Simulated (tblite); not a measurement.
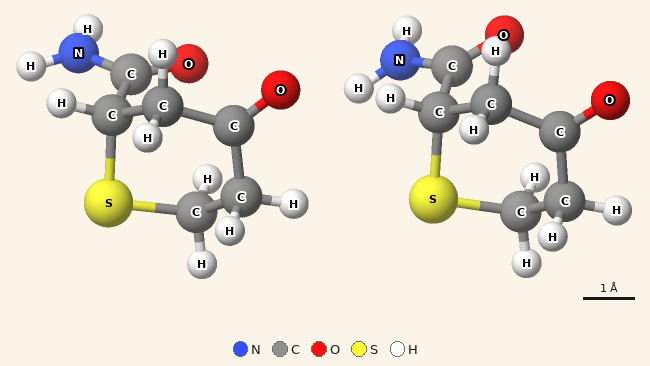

Two geometries of C6H9NO2S, drawn at one scale. One is the start of a relaxation, the other its converged end. Style: ball-and-stick. Shown from a free direction.

These are results of GFN2-xTB geometry optimisation, gas phase in tblite 0.8.0, not measurements. 

### Which of the two is the end point?

The left one is the relaxed one. After 111 geometry steps the energy has fallen by 4.17 kcal/mol. The atom that moves furthest after the best rigid fit is an O atom (0.63 Å). Largest moves by element: O 0.63 Å, H 0.51 Å, N 0.19 Å, C 0.19 Å, S 0.08 Å. Near-neighbour distances that change, for instance: C–O 1.230 → 1.201 Å, C–N 1.376 → 1.350 Å, C–C 1.498 → 1.518 Å, C–H 1.108 → 1.093 Å. Bond angles that change, for instance: C–C–H 106.6° → 111.4°, N–C–O 119.0° → 123.1°, C–C–C 118.6° → 115.0°. Among other motions, torsion angles change about C–C by about 20°.

The GFN2-xTB geometry optimisation behind this (19 atoms in its input) took 3.1 s of wall time on one thread of Intel Xeon at 2.5 GHz, with a peak memory of 0.18 GiB. The host was shared with other jobs.
